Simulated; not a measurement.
**Sr2FeMoAs6 (element-swapped structure): how the settings move a single-point run**

How sensitive is a single-point run of Sr2FeMoAs6 (element-swapped structure) to its settings? A reference run comes first, then four runs with altered input.

Program: an electronic-structure code. Level of theory: reference: DFT PBE, plane waves, PAW, scalar-relativistic, no spin polarisation. These are calculated values, not measurements.

## Step 1: The structure to begin with

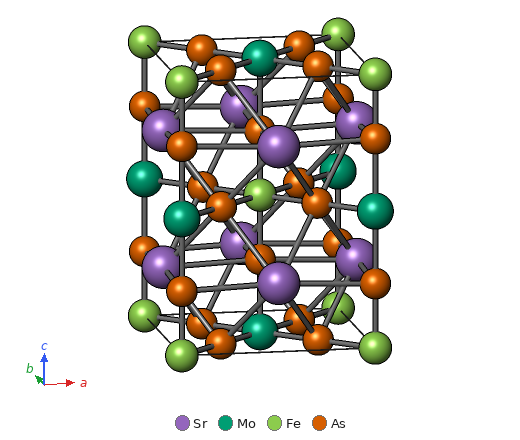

Start, viewed slightly off an axis; strontium purple, molybdenum teal, iron green, arsenic orange. Atoms on the faces are drawn again on the opposite ones. The cell drawn here is the conventional one.

As a file:

```cif
data_structure
_symmetry_space_group_name_H-M 'I4/mmm'
_symmetry_Int_Tables_number 139
_cell_length_a 6.5902
_cell_length_b 6.5902
_cell_length_c 9.3512
_cell_angle_alpha 90.000
_cell_angle_beta 90.000
_cell_angle_gamma 90.000
_cell_volume 406.12
loop_
_atom_site_label
_atom_site_type_symbol
_atom_site_symmetry_multiplicity
_atom_site_Wyckoff_symbol
_atom_site_fract_x
_atom_site_fract_y
_atom_site_fract_z
_atom_site_occupancy
Sr1 Sr 4 d 0.50000 0.00000 0.75000 1
Mo1 Mo 2 b 0.50000 0.50000 0.00000 1
Fe1 Fe 2 a 0.00000 0.00000 0.00000 1
As1 As 4 e 0.50000 0.50000 0.73500 1
As2 As 8 h 0.24800 0.24800 0.00000 1
```

## Step 2: Reference

Contents of input.yaml:

```yaml
crystal:
  lattice:
    - [0.0, 6.590163, 0.0]
    - [6.590163, 0.0, 0.0]
    - [3.295081, 3.295081, -4.675575]
  atoms:
    - { symbol: Sr, position: [0.75, 0.25, 0.5] }
    - { symbol: Sr, position: [0.25, 0.75, 0.5] }
    - { symbol: Mo, position: [0.5, 0.5, 0.0] }
    - { symbol: Fe, position: [0.0, 0.0, 0.0] }
    - { symbol: As, position: [0.235, 0.235, 0.53] }
    - { symbol: As, position: [0.765, 0.765, 0.47] }
    - { symbol: As, position: [0.248, 0.248, 0.0] }
    - { symbol: As, position: [0.248, 0.752, 0.0] }
    - { symbol: As, position: [0.752, 0.752, 0.0] }
    - { symbol: As, position: [0.752, 0.248, 0.0] }
  symmetry: { tolerance: 0.0003 }
kpoints:
  mp_grid: { grid: [4, 4, 4], shift: [0, 0, 0] }
magnetization:
  spin_polarized: false
scf:
  occupations: { method: methfessel_paxton, width: 0.1261 }
hamiltonian:
  pseudopotentials: { kind: paw }
  xc: pbe
basis:
  ecutwfc: 420
output:
  forces: true
  stress: true
  eigenvalues: true
```

Started as:

```
> dft run input.yaml --threads 1 --pin off --max-ram 2560MiB --backend cpu --events-out ev --progress --plain --runs-dir out
```

Output, cut to the lines that bear on the results:

```text
Warning: RAYON_NUM_THREADS=1 ignored (pool sized by the plan → 1); use --threads N
[...]
Pseudopotentials: kind: paw
Pseudopotential: Sr, paw, valence charge 10, recommended cutoff 420 eV (normal), Sr.paw
Pseudopotential: Mo, paw, valence charge 14, recommended cutoff 420 eV (normal), Mo.paw
Pseudopotential: Fe, paw, valence charge 16, recommended cutoff 420 eV (normal), Fe.paw
Pseudopotential: As, paw, valence charge 15, recommended cutoff 420 eV (normal), As.paw
Functional definition: PBE
[...]
Crystal: 10 atoms, lattice volume = 203.061 Å³
Basis set: ecut = 420 eV, 3887 PW (Γ), exchange–correlation on 90×90×90 points (8 copies of the dense FFT grid, shifted against one another)
Bands: 84, of which v1, the nominal top of the filled ones, is band 70 counted from 1 (69 counted from 0)
Symmetry: 16 space group operations
Space group: I4/mmm (ITA 139), of the structure as read, at distance tolerance 1.8e-3 Å
k-points: 13 of 64
[...]
SCF iter   1: F=—  HF=-45662.496888 eV  |F-HF|=—  |Δ(HF+E_count)|=         —  Δρ=1.46e-2  dr2=3.86e-1  ethr=1.77e-3  ⟨swp⟩=8.5  Hψ=4500  notcnv=0
[...]
SCF iter   9: F=-45662.481087 eV  HF=-45662.481087 eV  |F-HF|=5.01e-8  |Δ(HF+E_count)|=   1.37e-8  S|Δr|=    0.00e0  Δρ=3.52e-6  dr2=3.17e-8  ethr=7.14e-11  ⟨swp⟩=9.3  Hψ=4757  notcnv=0
[...]
SCF converged after 9 iterations
Stability not checked: this state was not tested for a lower state beside it, because cold or Methfessel-Paxton smearing, or corrected tetrahedra, fill the levels in a way that the test cannot read (fill_not_monotonic; see scf.lower_state_search)
Free energy (F): -45662.481087 eV
[...]
E sigma→0 (E₀):  -45662.483445 eV
Entropy (-TS):   0.009432 eV (0.943 meV/atom)
Fermi energy:    12.604454 eV
[...]
--- Forces (eV/Å), atoms counted from 1 ---
  atom   1  Sr    -0.00000000     0.00000000     0.00000000
  atom   2  Sr     0.00000000    -0.00000000    -0.00000000
  atom   3  Mo     0.00000000     0.00000000     0.00000000
  atom   4  Fe     0.00000000     0.00000000     0.00000000
  atom   5  As     0.00000006     0.00000006     1.05343162
  atom   6  As    -0.00000006    -0.00000006    -1.05343162
  atom   7  As    -0.82099249    -0.82099249     0.00000009
  atom   8  As     0.82099249    -0.82099249     0.00000000
[...]
--- Stress (GPa, compression-positive) ---
       12.271622      -0.000000      -0.000000
       -0.000000      12.271622      -0.000000
       -0.000000      -0.000000      11.651884
  P = ⅓ Tr σ = 12.0650 GPa (120.650 kbar)
--- Band table (eV; the first three rows and the last of 13) ---
[...]
```

Run time: 9.1 s. Hardware: 1 thread of an x86-64 CPU, shared host; peak memory 0.63 GiB.

## Step 3: Changed: chi_scale 0.1, mixing.algorithm anderson, mixing.beta 0.1, ecutwfc 450 eV

input.yaml, as its differences from that of step 2:

```diff
@@ -23,2 +23,4 @@
   occupations: { method: methfessel_paxton, width: 0.1261 }
+  initial_density: { chi_scale: 0.1 }
+  mixing: { algorithm: anderson, beta: 0.1 }
 hamiltonian:
@@ -27,3 +29,3 @@
 basis:
-  ecutwfc: 420
+  ecutwfc: "450 eV"
 output:
```

Started as:

```
> dft run input.yaml --threads 1 --pin off --max-ram 2560MiB --backend cpu --events-out ev --progress --plain --runs-dir out
```

Output, cut to the lines that bear on the results:

```text
Warning: RAYON_NUM_THREADS=1 ignored (pool sized by the plan → 1); use --threads N
[...]
[... 6 set-up lines as earlier in the session ...]
[...]
Crystal: 10 atoms, lattice volume = 203.061 Å³
Basis set: ecut = 450 eV, 4437 PW (Γ), exchange–correlation on 96×96×96 points (8 copies of the dense FFT grid, shifted against one another)
Bands: 84, of which v1, the nominal top of the filled ones, is band 70 counted from 1 (69 counted from 0)
[... 1 set-up line as earlier in the session ...]
[...]
Free energy (F): -45662.483962 eV
[...]
E sigma→0 (E₀):  -45662.486320 eV
Entropy (-TS):   0.009434 eV (0.943 meV/atom)
Fermi energy:    12.604339 eV
[...]
--- Forces (eV/Å), atoms counted from 1 ---
  atom   1  Sr    -0.00000000     0.00000000     0.00000000
  atom   2  Sr     0.00000000    -0.00000000    -0.00000000
  atom   3  Mo    -0.00000000     0.00000000     0.00000000
  atom   4  Fe    -0.00000000     0.00000000     0.00000000
  atom   5  As     0.00000006     0.00000006     1.05298306
  atom   6  As    -0.00000006    -0.00000006    -1.05298306
  atom   7  As    -0.82099002    -0.82099002     0.00000009
  atom   8  As     0.82099002    -0.82099002     0.00000000
[...]
--- Stress (GPa, compression-positive) ---
       12.270486      -0.000000      -0.000000
       -0.000000      12.270486      -0.000000
       -0.000000      -0.000000      11.650011
  P = ⅓ Tr σ = 12.0637 GPa (120.637 kbar)
--- Band table (eV; the first three rows and the last of 13) ---
[...]
```

Run time: 23 s. Hardware: 1 thread of an x86-64 CPU, shared host; peak memory 0.65 GiB.

Changing the start, mixing and cutoff hardly moves the energy: -0.3 meV/atom. Cost: 29 SCF cycles against 9, 23 s against 9.1 s.

## Step 4: Changed: scf.algorithm direct_min, preconditioner none, xc revpbe

input.yaml, as its differences from that of step 2:

```diff
@@ -23,5 +23,7 @@
   occupations: { method: methfessel_paxton, width: 0.1261 }
+  algorithm: direct_min
+  mixing: { preconditioner: none }
 hamiltonian:
   pseudopotentials: { kind: paw }
-  xc: pbe
+  xc: revpbe
 basis:
```

Started as:

```
> dft run input.yaml --threads 1 --pin off --max-ram 2560MiB --backend cpu --events-out ev --progress --plain --runs-dir out
```

Output, cut to the lines that bear on the results:

```text
Warning: RAYON_NUM_THREADS=1 ignored (pool sized by the plan → 1); use --threads N
[...]
[... 5 set-up lines as earlier in the session ...]
Functional definition: revPBE
[...]
Crystal: 10 atoms, lattice volume = 203.061 Å³
Basis set: ecut = 420 eV, 3887 PW (Γ), exchange–correlation on 90×90×90 points (8 copies of the dense FFT grid, shifted against one another)
Bands: 84, of which v1, the nominal top of the filled ones, is band 70 counted from 1 (69 counted from 0)
[... 1 set-up line as earlier in the session ...]
[...]
Free energy (F): -45705.115913 eV
[...]
E sigma→0 (E₀):  -45705.118249 eV
Entropy (-TS):   0.009344 eV (0.934 meV/atom)
Fermi energy:    12.686869 eV
[...]
--- Forces (eV/Å), atoms counted from 1 ---
  atom   1  Sr    -0.00000000     0.00000000     0.00000000
  atom   2  Sr     0.00000000    -0.00000000    -0.00000000
  atom   3  Mo    -0.00000000    -0.00000000     0.00000000
  atom   4  Fe     0.00000000     0.00000000     0.00000000
  atom   5  As     0.00000006     0.00000006     1.08909157
  atom   6  As    -0.00000006    -0.00000006    -1.08909157
  atom   7  As    -0.81777908    -0.81777908     0.00000009
  atom   8  As     0.81777908    -0.81777908     0.00000000
[...]
--- Stress (GPa, compression-positive) ---
       13.960189      -0.000000      -0.000000
       -0.000000      13.960189      -0.000000
       -0.000000      -0.000000      13.355777
  P = ⅓ Tr σ = 13.7587 GPa (137.587 kbar)
--- Band table (eV; the first three rows and the last of 13) ---
[...]
```

It took 73 s on 1 thread of an x86-64 CPU, shared host; peak memory 0.98 GiB.

Total energies don't compare across a change of functional; the pressure goes from 12.1 to 13.8 GPa. At this fixed cell a higher pressure means that this functional prefers a larger volume than the reference. Cost: 16 SCF cycles against 9, 73 s against 9.1 s.

## Step 5: Changed: mixing.algorithm broyden, mixing.beta 0.2, mixing.ndim 16

input.yaml, as its differences from that of step 2:

```diff
@@ -23,2 +23,3 @@
   occupations: { method: methfessel_paxton, width: 0.1261 }
+  mixing: { algorithm: broyden, beta: 0.2, ndim: 16 }
 hamiltonian:
@@ -32 +33,5 @@
   eigenvalues: true
+  write_density: true
+  write_potential: true
+  elf: true
+  volumetric_format: npy
```

Started as:

```
> dft run input.yaml --threads 1 --pin off --max-ram 2560MiB --backend cpu --events-out ev --progress --plain --runs-dir out
```

Output, cut to the lines that bear on the results:

```text
Warning: RAYON_NUM_THREADS=1 ignored (pool sized by the plan → 1); use --threads N
[...]
[... 6 set-up lines as earlier in the session ...]
[...]
Crystal: 10 atoms, lattice volume = 203.061 Å³
Basis set: ecut = 420 eV, 3887 PW (Γ), exchange–correlation on 90×90×90 points (8 copies of the dense FFT grid, shifted against one another)
Bands: 84, of which v1, the nominal top of the filled ones, is band 70 counted from 1 (69 counted from 0)
[... 1 set-up line as earlier in the session ...]
[...]
Free energy (F): -45662.481087 eV
[...]
E sigma→0 (E₀):  -45662.483446 eV
Entropy (-TS):   0.009436 eV (0.944 meV/atom)
Fermi energy:    12.604452 eV
[...]
--- Forces (eV/Å), atoms counted from 1 ---
  atom   1  Sr    -0.00000000     0.00000000     0.00000000
  atom   2  Sr     0.00000000    -0.00000000    -0.00000000
  atom   3  Mo     0.00000000     0.00000000     0.00000000
  atom   4  Fe     0.00000000     0.00000000     0.00000000
  atom   5  As     0.00000006     0.00000006     1.05344025
  atom   6  As    -0.00000006    -0.00000006    -1.05344025
  atom   7  As    -0.82097544    -0.82097544     0.00000009
  atom   8  As     0.82097544    -0.82097544     0.00000000
[...]
--- Stress (GPa, compression-positive) ---
       12.271537      -0.000000      -0.000000
       -0.000000      12.271537      -0.000000
       -0.000000      -0.000000      11.651989
  P = ⅓ Tr σ = 12.0650 GPa (120.650 kbar)
--- Band table (eV; the first three rows and the last of 13) ---
[...]
```

Wall time 17 s (1 thread of an x86-64 CPU, shared host); peak memory 0.62 GiB.

Same state: the changed mixing leaves the energy within 0.5 meV/atom.

## Step 6: Changing settings: xc r2scan

input.yaml, as its differences from that of step 2:

```diff
@@ -25,3 +25,3 @@
   pseudopotentials: { kind: paw }
-  xc: pbe
+  xc: r2scan
 basis:
```

Started as:

```
> dft run input.yaml --threads 1 --pin off --max-ram 2560MiB --backend cpu --events-out ev --progress --plain --runs-dir out
```

Output, cut to the lines that bear on the results:

```text
Warning: basis.ecutwfc = 420 eV is below the records' recommended 500 eV, and the density's cutoff is lower with it unless basis.ecutrho_ratio is high enough to keep the records' density cutoff: compare with a run at a higher cutoff
Warning: RAYON_NUM_THREADS=1 ignored (pool sized by the plan → 1); use --threads N
[...]
[... 1 set-up line as earlier in the session ...]
Pseudopotential: Sr, paw, valence charge 10, recommended cutoff 500 eV (meta_gga), Sr.paw
Pseudopotential: Mo, paw, valence charge 14, recommended cutoff 500 eV (meta_gga), Mo.paw
Pseudopotential: Fe, paw, valence charge 16, recommended cutoff 500 eV (meta_gga), Fe.paw
Pseudopotential: As, paw, valence charge 15, recommended cutoff 500 eV (meta_gga), As.paw
Functional definition: r2SCAN
[...]
Crystal: 10 atoms, lattice volume = 203.061 Å³
Basis set: ecut = 420 eV, 3887 PW (Γ), exchange–correlation on 180×180×180 points (64 copies of the dense FFT grid, shifted against one another)
[...]
SCF converged after 12 iterations
Stability not checked: this state was not tested for a lower state beside it, because cold or Methfessel-Paxton smearing, or corrected tetrahedra, fill the levels in a way that the test cannot read (fill_not_monotonic; see scf.lower_state_search)
Free energy (F): -45752.002850 eV
[...]
E sigma→0 (E₀):  -45752.005165 eV
Entropy (-TS):   0.009259 eV (0.926 meV/atom)
Fermi energy:    12.536785 eV
[...]
--- Forces (eV/Å), atoms counted from 1 ---
  atom   1  Sr    -0.00000000     0.00000000     0.00000000
  atom   2  Sr     0.00000000    -0.00000000    -0.00000000
  atom   3  Mo     0.00000000     0.00000000     0.00000000
  atom   4  Fe    -0.00000000    -0.00000000     0.00000000
  atom   5  As     0.00000005     0.00000005     0.95750004
  atom   6  As    -0.00000005    -0.00000005    -0.95750004
  atom   7  As    -0.82760660    -0.82760660     0.00000009
  atom   8  As     0.82760660    -0.82760660     0.00000000
[...]
--- Stress (GPa, compression-positive) ---
       11.083965      -0.000000      -0.000000
       -0.000000      11.083965      -0.000000
       -0.000000      -0.000000      10.496250
  P = ⅓ Tr σ = 10.8881 GPa (108.881 kbar)
--- Band table (eV; the first three rows and the last of 13) ---
[...]
```

It took 20 s on 1 thread of an x86-64 CPU, shared host; peak memory 0.98 GiB.

A change of functional puts the total energy on another scale; the pressure goes from 12.1 to 10.9 GPa. The cutoff is under what these potentials recommend, as the log warns, so basis error is mixed in. Cost: 12 SCF cycles against 9, 20 s against 9.1 s.

## Step 7: All runs together

```csv
run,ending,energy change,pressure (GPa),gap (eV),force (eV/Å),cycles,time
reference,converged,0,12.1,0.00,1.16,9,9.1 s
"1: chi_scale 0.1, mixing.algorithm anderson, mixing.beta 0.1, ecutwfc 450 eV",converged,-0.3 meV/atom,12.1,0.00,1.16,29,23 s
"2: scf.algorithm direct_min, preconditioner none, xc revpbe",converged,not comparable,13.8,0.00,1.16,16,73 s
"3: mixing.algorithm broyden, mixing.beta 0.2, mixing.ndim 16",converged,0.0 meV/atom,12.1,0.00,1.16,14,17 s
4: xc r2scan,converged,not comparable,10.9,0.00,1.17,12,20 s
```

Times don't compare one to one where runs were asked for different outputs or read a saved state (see the inputs); cycles may leave out searches for a lower state.

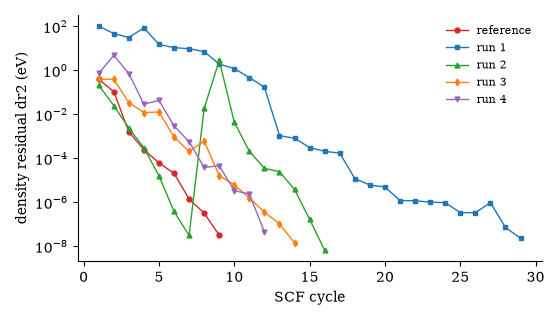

Residual by cycle in the longest SCF loop of each run; runs are numbered as in the table.

**Reading.** Of the converged runs whose energies compare with the reference's, «chi_scale 0.1, mixing.algorithm anderson, mixing.beta 0.1, ecutwfc 450 eV» moves the energy most (-0.3 meV/atom) and «mixing.algorithm broyden, mixing.beta 0.2, mixing.ndim 16» least (0.0 meV/atom). Run 4 ran under the cutoff that the potentials recommend, as the log warns, so basis error is mixed into its values. The structure is not at rest: the sound run finds 12 GPa, so these are no properties of the relaxed crystal. The reference leaves spin out although Fe and Mo can carry a moment, so its state need not be the lowest.

The reference is no final answer either: its mesh is coarse for a cell with so small a gap or none; the structure is made up and not relaxed.
